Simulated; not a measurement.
Run report: ZrNH$_{5}$ClO$_{2}$F, molecular dynamics (part 1 of 4)

- system: ZrNH$_{5}$ClO$_{2}$F
- method: RKS PBE-D4/def2-SVP

It belongs to a series of runs on one base structure; here: dynamics from the highest image of the converged band.

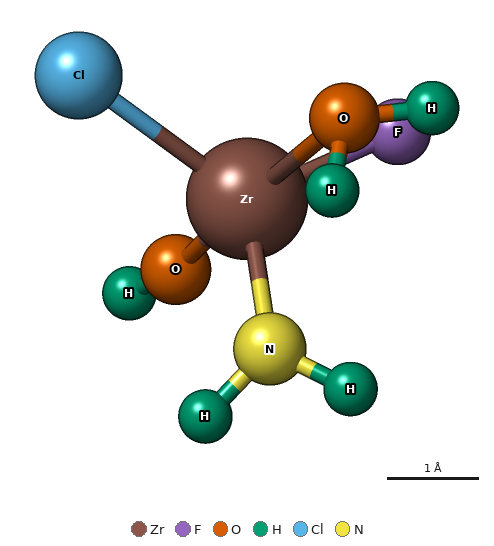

The input geometry (ball-and-stick view, seen at a tilt). Sticks mark near contacts. Bond lengths as drawn: Cl–Zr 2.40 Å, F–Zr 1.94 Å, H–N 1.03 Å, H–O 0.97 to 0.98 Å, N–Zr 2.07 Å and O–Zr 1.92 to 2.41 Å.

Input:
```yaml
crystal:
  periodic: [false, false, false]
  atoms:
    - { symbol: Zr, position_ang: [-0.060769, -0.083636, 0.078715] }
    - { symbol: F, position_ang: [0.264888, -0.160106, 1.988524] }
    - { symbol: O, position_ang: [1.691402, -0.376598, -0.65471] }
    - { symbol: H, position_ang: [2.563159, -0.35674, -1.070375] }
    - { symbol: Cl, position_ang: [-0.611824, 1.948675, -1.082817] }
    - { symbol: "N", position_ang: [-1.122318, -1.702768, -0.662792] }
    - { symbol: H, position_ang: [-1.473431, -2.507494, -0.128899] }
    - { symbol: H, position_ang: [-0.929226, -2.043531, -1.613673] }
    - { symbol: O, position_ang: [-2.260116, 0.167208, 1.037727] }
    - { symbol: H, position_ang: [-2.699832, -0.496898, 0.461619] }
    - { symbol: H, position_ang: [-2.321133, -0.169613, 1.95258] }
basis:
  gaussian: { orbitals: def2-SVP }
hamiltonian:
  xc: pbe
  dispersion: d4
md:
  timestep: 0.5
  n_steps: 200
  ensemble: nve
  temperature: 100.0
  initial_velocities: maxwell_boltzmann
  seed: 9264
```

Launch command:
```bash
dft run input.yaml --threads 4 --pin off --max-ram 5120MiB --backend cpu --events-out ev --progress --plain --runs-dir out
```

What the program printed:
```
Engine: dft, aarch64-unknown-linux-gnu
Functional definition: PBE
  parameter kappa = 0.804
  parameter beta = 0.06672455060314922
  exchange = pbe_x(kappa = kappa, mu = beta*pi^2/3)
  correlation = pbe_c(beta = beta)
1369 factors; their error is unknown
mean field evaluation 1: about -22150.2853 eV, gradient 1.0e2 eV
mean field evaluation 2: about -21970.8283 eV, gradient 2.8e2 eV
mean field evaluation 4: about -22167.9196 eV, gradient 3.0e1 eV
mean field evaluation 8: about -22169.6809 eV, gradient 3.4e-1 eV
mean field evaluation 16: about -22169.6318 eV, gradient 5.1e-3 eV
mean field -22169.63177593 eV, -814.7189406492 hartree, gradient 6.6e-5 eV, S^2 0.000000; 0 other end points of the search recorded, 0 dependent functions left out
the calculation of the forces begins
reference -22169.63186654 eV, -814.7189439792 hartree; 33, 33 occupied and 97, 97 virtual orbitals, 1369 factors
md step     0: t =     0.00 fs  T =   100.0 K  F+E_penalty+E_count = -22169.89272571 eV  E_kin = 0.116334 eV  conserved = -22169.77639171 eV  (31 SCF iters)
these checks for a lower state are left out or cut short: starts, cluster_reference, orbital_swaps, neighbouring_geometries, increment
1369 factors; their error is unknown
mean field -22169.62846675 eV, -814.7188190392 hartree, gradient 2.2e-5 eV, S^2 0.000000; 0 other end points of the search recorded, 0 dependent functions left out
the calculation of the forces begins
reference -22169.62855738 eV, -814.7188223699 hartree; 33, 33 occupied and 97, 97 virtual orbitals, 1369 factors
md step     1: t =     0.50 fs  T =    97.1 K  F+E_penalty+E_count = -22169.88927134 eV  E_kin = 0.112969 eV  conserved = -22169.77630264 eV  (31 SCF iters, 3 dispersion substeps)
[... from here on the SCF iterations and repeated set-up lines of each step are left out, up to the last step ...]
md step     2: t =     1.00 fs  T =    89.3 K  F+E_penalty+E_count = -22169.87998509 eV  E_kin = 0.103924 eV  conserved = -22169.77606085 eV  (31 SCF iters, 3 dispersion substeps)
md step     3: t =     1.50 fs  T =    79.8 K  F+E_penalty+E_count = -22169.86865898 eV  E_kin = 0.092886 eV  conserved = -22169.77577324 eV  (31 SCF iters, 3 dispersion substeps)
md step     4: t =     2.00 fs  T =    72.4 K  F+E_penalty+E_count = -22169.85979478 eV  E_kin = 0.084231 eV  conserved = -22169.77556356 eV  (31 SCF iters, 3 dispersion substeps)
md step     5: t =     2.50 fs  T =    69.8 K  F+E_penalty+E_count = -22169.85667473 eV  E_kin = 0.081155 eV  conserved = -22169.77551951 eV  (31 SCF iters, 3 dispersion substeps)
md step     6: t =     3.00 fs  T =    72.5 K  F+E_penalty+E_count = -22169.85999301 eV  E_kin = 0.084337 eV  conserved = -22169.77565560 eV  (31 SCF iters, 3 dispersion substeps)
md step     7: t =     3.50 fs  T =    78.8 K  F+E_penalty+E_count = -22169.86762451 eV  E_kin = 0.091715 eV  conserved = -22169.77590923 eV  (31 SCF iters, 3 dispersion substeps)
md step     8: t =     4.00 fs  T =    85.5 K  F+E_penalty+E_count = -22169.87559929 eV  E_kin = 0.099430 eV  conserved = -22169.77616977 eV  (31 SCF iters, 3 dispersion substeps)
md step     9: t =     4.50 fs  T =    89.0 K  F+E_penalty+E_count = -22169.87983425 eV  E_kin = 0.103510 eV  conserved = -22169.77632458 eV  (31 SCF iters, 3 dispersion substeps)
md step    10: t =     5.00 fs  T =    87.3 K  F+E_penalty+E_count = -22169.87790068 eV  E_kin = 0.101597 eV  conserved = -22169.77630347 eV  (31 SCF iters, 3 dispersion substeps)
md step    11: t =     5.50 fs  T =    80.8 K  F+E_penalty+E_count = -22169.87012288 eV  E_kin = 0.094014 eV  conserved = -22169.77610854 eV  (31 SCF iters, 3 dispersion substeps)
md step    12: t =     6.00 fs  T =    72.0 K  F+E_penalty+E_count = -22169.85953028 eV  E_kin = 0.083709 eV  conserved = -22169.77582116 eV  (31 SCF iters, 3 dispersion substeps)
md step    13: t =     6.50 fs  T =    64.5 K  F+E_penalty+E_count = -22169.85057744 eV  E_kin = 0.075004 eV  conserved = -22169.77557318 eV  (31 SCF iters, 3 dispersion substeps)
md step    14: t =     7.00 fs  T =    61.6 K  F+E_penalty+E_count = -22169.84710090 eV  E_kin = 0.071616 eV  conserved = -22169.77548504 eV  (31 SCF iters, 3 dispersion substeps)
md step    15: t =     7.50 fs  T =    64.4 K  F+E_penalty+E_count = -22169.85047106 eV  E_kin = 0.074871 eV  conserved = -22169.77560033 eV  (31 SCF iters, 3 dispersion substeps)
md step    16: t =     8.00 fs  T =    71.4 K  F+E_penalty+E_count = -22169.85892504 eV  E_kin = 0.083064 eV  conserved = -22169.77586065 eV  (32 SCF iters, 3 dispersion substeps)
md step    17: t =     8.50 fs  T =    79.4 K  F+E_penalty+E_count = -22169.86845312 eV  E_kin = 0.092313 eV  conserved = -22169.77614006 eV  (32 SCF iters, 3 dispersion substeps)
md step    18: t =     9.00 fs  T =    84.6 K  F+E_penalty+E_count = -22169.87472718 eV  E_kin = 0.098414 eV  conserved = -22169.77631306 eV  (32 SCF iters, 3 dispersion substeps)
md step    19: t =     9.50 fs  T =    84.9 K  F+E_penalty+E_count = -22169.87504366 eV  E_kin = 0.098732 eV  conserved = -22169.77631212 eV  (32 SCF iters, 3 dispersion substeps)
md step    20: t =    10.00 fs  T =    80.1 K  F+E_penalty+E_count = -22169.86938900 eV  E_kin = 0.093240 eV  conserved = -22169.77614893 eV  (32 SCF iters, 3 dispersion substeps)
md step    21: t =    10.50 fs  T =    72.5 K  F+E_penalty+E_count = -22169.86027484 eV  E_kin = 0.084373 eV  conserved = -22169.77590149 eV  (32 SCF iters, 3 dispersion substeps)
md step    22: t =    11.00 fs  T =    65.2 K  F+E_penalty+E_count = -22169.85152924 eV  E_kin = 0.075850 eV  conserved = -22169.77567941 eV  (31 SCF iters, 3 dispersion substeps)
md step    23: t =    11.50 fs  T =    61.0 K  F+E_penalty+E_count = -22169.84658976 eV  E_kin = 0.071011 eV  conserved = -22169.77557860 eV  (31 SCF iters, 3 dispersion substeps)
md step    24: t =    12.00 fs  T =    61.4 K  F+E_penalty+E_count = -22169.84701240 eV  E_kin = 0.071373 eV  conserved = -22169.77563979 eV  (31 SCF iters, 3 dispersion substeps)
md step    25: t =    12.50 fs  T =    65.3 K  F+E_penalty+E_count = -22169.85183996 eV  E_kin = 0.076010 eV  conserved = -22169.77583004 eV  (32 SCF iters, 3 dispersion substeps)
md step    26: t =    13.00 fs  T =    70.5 K  F+E_penalty+E_count = -22169.85810980 eV  E_kin = 0.082050 eV  conserved = -22169.77605956 eV  (32 SCF iters, 3 dispersion substeps)
md step    27: t =    13.50 fs  T =    73.9 K  F+E_penalty+E_count = -22169.86224138 eV  E_kin = 0.086016 eV  conserved = -22169.77622568 eV  (32 SCF iters, 3 dispersion substeps)
md step    28: t =    14.00 fs  T =    73.4 K  F+E_penalty+E_count = -22169.86163080 eV  E_kin = 0.085371 eV  conserved = -22169.77625964 eV  (31 SCF iters, 3 dispersion substeps)
md step    29: t =    14.50 fs  T =    68.4 K  F+E_penalty+E_count = -22169.85573050 eV  E_kin = 0.079578 eV  conserved = -22169.77615298 eV  (31 SCF iters, 3 dispersion substeps)
md step    30: t =    15.00 fs  T =    60.4 K  F+E_penalty+E_count = -22169.84619246 eV  E_kin = 0.070237 eV  conserved = -22169.77595572 eV  (31 SCF iters, 3 dispersion substeps)
md step    31: t =    15.50 fs  T =    51.9 K  F+E_penalty+E_count = -22169.83609815 eV  E_kin = 0.060348 eV  conserved = -22169.77575029 eV  (31 SCF iters, 3 dispersion substeps)
md step    32: t =    16.00 fs  T =    45.6 K  F+E_penalty+E_count = -22169.82866908 eV  E_kin = 0.053052 eV  conserved = -22169.77561734 eV  (32 SCF iters, 3 dispersion substeps)
md step    33: t =    16.50 fs  T =    43.3 K  F+E_penalty+E_count = -22169.82599980 eV  E_kin = 0.050394 eV  conserved = -22169.77560559 eV  (32 SCF iters, 3 dispersion substeps)
md step    34: t =    17.00 fs  T =    45.2 K  F+E_penalty+E_count = -22169.82829077 eV  E_kin = 0.052576 eV  conserved = -22169.77571490 eV  (32 SCF iters, 3 dispersion substeps)
md step    35: t =    17.50 fs  T =    49.8 K  F+E_penalty+E_count = -22169.83385053 eV  E_kin = 0.057954 eV  conserved = -22169.77589699 eV  (32 SCF iters, 3 dispersion substeps)
md step    36: t =    18.00 fs  T =    54.8 K  F+E_penalty+E_count = -22169.83984967 eV  E_kin = 0.063774 eV  conserved = -22169.77607571 eV  (32 SCF iters, 3 dispersion substeps)
md step    37: t =    18.50 fs  T =    57.9 K  F+E_penalty+E_count = -22169.84350749 eV  E_kin = 0.067328 eV  conserved = -22169.77617920 eV  (32 SCF iters, 3 dispersion substeps)
md step    38: t =    19.00 fs  T =    57.6 K  F+E_penalty+E_count = -22169.84321268 eV  E_kin = 0.067044 eV  conserved = -22169.77616900 eV  (32 SCF iters, 3 dispersion substeps)
md step    39: t =    19.50 fs  T =    54.2 K  F+E_penalty+E_count = -22169.83912645 eV  E_kin = 0.063073 eV  conserved = -22169.77605347 eV  (32 SCF iters, 3 dispersion substeps)
md step    40: t =    20.00 fs  T =    49.1 K  F+E_penalty+E_count = -22169.83304992 eV  E_kin = 0.057166 eV  conserved = -22169.77588406 eV  (31 SCF iters, 3 dispersion substeps)
md step    41: t =    20.50 fs  T =    44.6 K  F+E_penalty+E_count = -22169.82761792 eV  E_kin = 0.051882 eV  conserved = -22169.77573544 eV  (32 SCF iters, 3 dispersion substeps)
md step    42: t =    21.00 fs  T =    42.5 K  F+E_penalty+E_count = -22169.82513804 eV  E_kin = 0.049465 eV  conserved = -22169.77567353 eV  (32 SCF iters, 3 dispersion substeps)
md step    43: t =    21.50 fs  T =    43.7 K  F+E_penalty+E_count = -22169.82657337 eV  E_kin = 0.050850 eV  conserved = -22169.77572378 eV  (32 SCF iters, 3 dispersion substeps)
md step    44: t =    22.00 fs  T =    47.5 K  F+E_penalty+E_count = -22169.83115319 eV  E_kin = 0.055295 eV  conserved = -22169.77585825 eV  (32 SCF iters, 3 dispersion substeps)
md step    45: t =    22.50 fs  T =    52.2 K  F+E_penalty+E_count = -22169.83679656 eV  E_kin = 0.060783 eV  conserved = -22169.77601381 eV  (32 SCF iters, 3 dispersion substeps)
md step    46: t =    23.00 fs  T =    55.8 K  F+E_penalty+E_count = -22169.84107520 eV  E_kin = 0.064946 eV  conserved = -22169.77612874 eV  (32 SCF iters, 3 dispersion substeps)
md step    47: t =    23.50 fs  T =    56.7 K  F+E_penalty+E_count = -22169.84217408 eV  E_kin = 0.066005 eV  conserved = -22169.77616915 eV  (32 SCF iters, 3 dispersion substeps)
md step    48: t =    24.00 fs  T =    54.4 K  F+E_penalty+E_count = -22169.83944414 eV  E_kin = 0.063314 eV  conserved = -22169.77613062 eV  (32 SCF iters, 3 dispersion substeps)
md step    49: t =    24.50 fs  T =    49.4 K  F+E_penalty+E_count = -22169.83349599 eV  E_kin = 0.057469 eV  conserved = -22169.77602685 eV  (32 SCF iters, 3 dispersion substeps)
md step    50: t =    25.00 fs  T =    43.1 K  F+E_penalty+E_count = -22169.82598116 eV  E_kin = 0.050096 eV  conserved = -22169.77588530 eV  (32 SCF iters, 3 dispersion substeps)
md step    51: t =    25.50 fs  T =    37.3 K  F+E_penalty+E_count = -22169.81913049 eV  E_kin = 0.043379 eV  conserved = -22169.77575105 eV  (32 SCF iters, 3 dispersion substeps)
md step    52: t =    26.00 fs  T =    33.8 K  F+E_penalty+E_count = -22169.81502881 eV  E_kin = 0.039349 eV  conserved = -22169.77567957 eV  (32 SCF iters, 3 dispersion substeps)
md step    53: t =    26.50 fs  T =    33.6 K  F+E_penalty+E_count = -22169.81476338 eV  E_kin = 0.039054 eV  conserved = -22169.77570928 eV  (32 SCF iters, 3 dispersion substeps)
md step    54: t =    27.00 fs  T =    36.1 K  F+E_penalty+E_count = -22169.81785410 eV  E_kin = 0.042021 eV  conserved = -22169.77583319 eV  (32 SCF iters, 3 dispersion substeps)
md step    55: t =    27.50 fs  T =    39.9 K  F+E_penalty+E_count = -22169.82237641 eV  E_kin = 0.046380 eV  conserved = -22169.77599597 eV  (32 SCF iters, 3 dispersion substeps)
md step    56: t =    28.00 fs  T =    42.7 K  F+E_penalty+E_count = -22169.82581338 eV  E_kin = 0.049692 eV  conserved = -22169.77612165 eV  (32 SCF iters, 3 dispersion substeps)
md step    57: t =    28.50 fs  T =    43.0 K  F+E_penalty+E_count = -22169.82622247 eV  E_kin = 0.050070 eV  conserved = -22169.77615219 eV  (32 SCF iters, 3 dispersion substeps)
md step    58: t =    29.00 fs  T =    40.5 K  F+E_penalty+E_count = -22169.82313244 eV  E_kin = 0.047058 eV  conserved = -22169.77607414 eV  (32 SCF iters, 3 dispersion substeps)
md step    59: t =    29.50 fs  T =    36.0 K  F+E_penalty+E_count = -22169.81775452 eV  E_kin = 0.041831 eV  conserved = -22169.77592351 eV  (32 SCF iters, 3 dispersion substeps)
md step    60: t =    30.00 fs  T =    31.5 K  F+E_penalty+E_count = -22169.81242817 eV  E_kin = 0.036660 eV  conserved = -22169.77576861 eV  (32 SCF iters, 3 dispersion substeps)
md step    61: t =    30.50 fs  T =    29.1 K  F+E_penalty+E_count = -22169.80956686 eV  E_kin = 0.033889 eV  conserved = -22169.77567776 eV  (32 SCF iters, 3 dispersion substeps)
md step    62: t =    31.00 fs  T =    30.0 K  F+E_penalty+E_count = -22169.81060158 eV  E_kin = 0.034914 eV  conserved = -22169.77568715 eV  (32 SCF iters, 3 dispersion substeps)
md step    63: t =    31.50 fs  T =    34.1 K  F+E_penalty+E_count = -22169.81540723 eV  E_kin = 0.039618 eV  conserved = -22169.77578896 eV  (32 SCF iters, 3 dispersion substeps)
md step    64: t =    32.00 fs  T =    39.9 K  F+E_penalty+E_count = -22169.82240414 eV  E_kin = 0.046461 eV  conserved = -22169.77594270 eV  (32 SCF iters, 3 dispersion substeps)
md step    65: t =    32.50 fs  T =    45.6 K  F+E_penalty+E_count = -22169.82917881 eV  E_kin = 0.053084 eV  conserved = -22169.77609502 eV  (31 SCF iters, 3 dispersion substeps)
md step    66: t =    33.00 fs  T =    49.1 K  F+E_penalty+E_count = -22169.83333039 eV  E_kin = 0.057137 eV  conserved = -22169.77619333 eV  (32 SCF iters, 3 dispersion substeps)
md step    67: t =    33.50 fs  T =    49.1 K  F+E_penalty+E_count = -22169.83331465 eV  E_kin = 0.057118 eV  conserved = -22169.77619664 eV  (32 SCF iters, 3 dispersion substeps)
md step    68: t =    34.00 fs  T =    45.6 K  F+E_penalty+E_count = -22169.82908623 eV  E_kin = 0.052993 eV  conserved = -22169.77609283 eV  (32 SCF iters, 3 dispersion substeps)
md step    69: t =    34.50 fs  T =    39.8 K  F+E_penalty+E_count = -22169.82226861 eV  E_kin = 0.046354 eV  conserved = -22169.77591486 eV  (32 SCF iters, 3 dispersion substeps)
md step    70: t =    35.00 fs  T =    34.3 K  F+E_penalty+E_count = -22169.81562382 eV  E_kin = 0.039887 eV  conserved = -22169.77573642 eV  (32 SCF iters, 3 dispersion substeps)
md step    71: t =    35.50 fs  T =    31.2 K  F+E_penalty+E_count = -22169.81190609 eV  E_kin = 0.036266 eV  conserved = -22169.77564012 eV  (32 SCF iters, 3 dispersion substeps)
md step    72: t =    36.00 fs  T =    31.7 K  F+E_penalty+E_count = -22169.81259374 eV  E_kin = 0.036920 eV  conserved = -22169.77567369 eV  (32 SCF iters, 3 dispersion substeps)
md step    73: t =    36.50 fs  T =    35.5 K  F+E_penalty+E_count = -22169.81715982 eV  E_kin = 0.041337 eV  conserved = -22169.77582307 eV  (32 SCF iters, 3 dispersion substeps)
md step    74: t =    37.00 fs  T =    40.6 K  F+E_penalty+E_count = -22169.82328302 eV  E_kin = 0.047262 eV  conserved = -22169.77602078 eV  (32 SCF iters, 3 dispersion substeps)
md step    75: t =    37.50 fs  T =    44.4 K  F+E_penalty+E_count = -22169.82788663 eV  E_kin = 0.051707 eV  conserved = -22169.77617955 eV  (32 SCF iters, 3 dispersion substeps)
md step    76: t =    38.00 fs  T =    44.9 K  F+E_penalty+E_count = -22169.82849762 eV  E_kin = 0.052268 eV  conserved = -22169.77622987 eV  (32 SCF iters, 3 dispersion substeps)
md step    77: t =    38.50 fs  T =    41.4 K  F+E_penalty+E_count = -22169.82433696 eV  E_kin = 0.048191 eV  conserved = -22169.77614637 eV  (32 SCF iters, 3 dispersion substeps)
md step    78: t =    39.00 fs  T =    35.0 K  F+E_penalty+E_count = -22169.81671829 eV  E_kin = 0.040761 eV  conserved = -22169.77595751 eV  (32 SCF iters, 3 dispersion substeps)
md step    79: t =    39.50 fs  T =    28.2 K  F+E_penalty+E_count = -22169.80859470 eV  E_kin = 0.032856 eV  conserved = -22169.77573867 eV  (32 SCF iters, 3 dispersion substeps)
md step    80: t =    40.00 fs  T =    23.9 K  F+E_penalty+E_count = -22169.80338190 eV  E_kin = 0.027799 eV  conserved = -22169.77558323 eV  (32 SCF iters, 3 dispersion substeps)
md step    81: t =    40.50 fs  T =    24.0 K  F+E_penalty+E_count = -22169.80349997 eV  E_kin = 0.027937 eV  conserved = -22169.77556286 eV  (33 SCF iters, 3 dispersion substeps)
md step    82: t =    41.00 fs  T =    28.9 K  F+E_penalty+E_count = -22169.80926160 eV  E_kin = 0.033570 eV  conserved = -22169.77569195 eV  (32 SCF iters, 3 dispersion substeps)
md step    83: t =    41.50 fs  T =    36.7 K  F+E_penalty+E_count = -22169.81865091 eV  E_kin = 0.042733 eV  conserved = -22169.77591787 eV  (32 SCF iters, 3 dispersion substeps)
md step    84: t =    42.00 fs  T =    44.7 K  F+E_penalty+E_count = -22169.82814154 eV  E_kin = 0.051998 eV  conserved = -22169.77614376 eV  (32 SCF iters, 3 dispersion substeps)
md step    85: t =    42.50 fs  T =    49.8 K  F+E_penalty+E_count = -22169.83420217 eV  E_kin = 0.057930 eV  conserved = -22169.77627241 eV  (32 SCF iters, 3 dispersion substeps)
md step    86: t =    43.00 fs  T =    50.3 K  F+E_penalty+E_count = -22169.83481296 eV  E_kin = 0.058564 eV  conserved = -22169.77624883 eV  (32 SCF iters, 3 dispersion substeps)
md step    87: t =    43.50 fs  T =    46.6 K  F+E_penalty+E_count = -22169.83032815 eV  E_kin = 0.054245 eV  conserved = -22169.77608295 eV  (32 SCF iters, 3 dispersion substeps)
md step    88: t =    44.00 fs  T =    40.8 K  F+E_penalty+E_count = -22169.82332359 eV  E_kin = 0.047478 eV  conserved = -22169.77584547 eV  (32 SCF iters, 3 dispersion substeps)
md step    89: t =    44.50 fs  T =    36.0 K  F+E_penalty+E_count = -22169.81749134 eV  E_kin = 0.041851 eV  conserved = -22169.77564010 eV  (32 SCF iters, 3 dispersion substeps)
md step    90: t =    45.00 fs  T =    34.8 K  F+E_penalty+E_count = -22169.81602350 eV  E_kin = 0.040464 eV  conserved = -22169.77555956 eV  (32 SCF iters, 3 dispersion substeps)
md step    91: t =    45.50 fs  T =    38.3 K  F+E_penalty+E_count = -22169.82016532 eV  E_kin = 0.044520 eV  conserved = -22169.77564517 eV  (32 SCF iters, 3 dispersion substeps)
md step    92: t =    46.00 fs  T =    45.3 K  F+E_penalty+E_count = -22169.82858264 eV  E_kin = 0.052718 eV  conserved = -22169.77586470 eV  (32 SCF iters, 3 dispersion substeps)
md step    93: t =    46.50 fs  T =    53.1 K  F+E_penalty+E_count = -22169.83786858 eV  E_kin = 0.061744 eV  conserved = -22169.77612484 eV  (32 SCF iters, 3 dispersion substeps)
md step    94: t =    47.00 fs  T =    58.2 K  F+E_penalty+E_count = -22169.84399820 eV  E_kin = 0.067688 eV  conserved = -22169.77631069 eV  (32 SCF iters, 3 dispersion substeps)
md step    95: t =    47.50 fs  T =    58.3 K  F+E_penalty+E_count = -22169.84411740 eV  E_kin = 0.067783 eV  conserved = -22169.77633422 eV  (32 SCF iters, 3 dispersion substeps)
md step    96: t =    48.00 fs  T =    53.1 K  F+E_penalty+E_count = -22169.83790528 eV  E_kin = 0.061731 eV  conserved = -22169.77617437 eV  (32 SCF iters, 3 dispersion substeps)
md step    97: t =    48.50 fs  T =    44.7 K  F+E_penalty+E_count = -22169.82788340 eV  E_kin = 0.051990 eV  conserved = -22169.77589366 eV  (32 SCF iters, 3 dispersion substeps)
md step    98: t =    49.00 fs  T =    36.8 K  F+E_penalty+E_count = -22169.81842181 eV  E_kin = 0.042802 eV  conserved = -22169.77561972 eV  (32 SCF iters, 3 dispersion substeps)
```

Run time: the PBE-D4/def2-SVP dynamics run behind this (11 atoms in its input) took 6 min of wall time on 4 threads of Arm Neoverse V1, with a peak memory of 0.2 GiB. The host was shared, and the program was a development build.
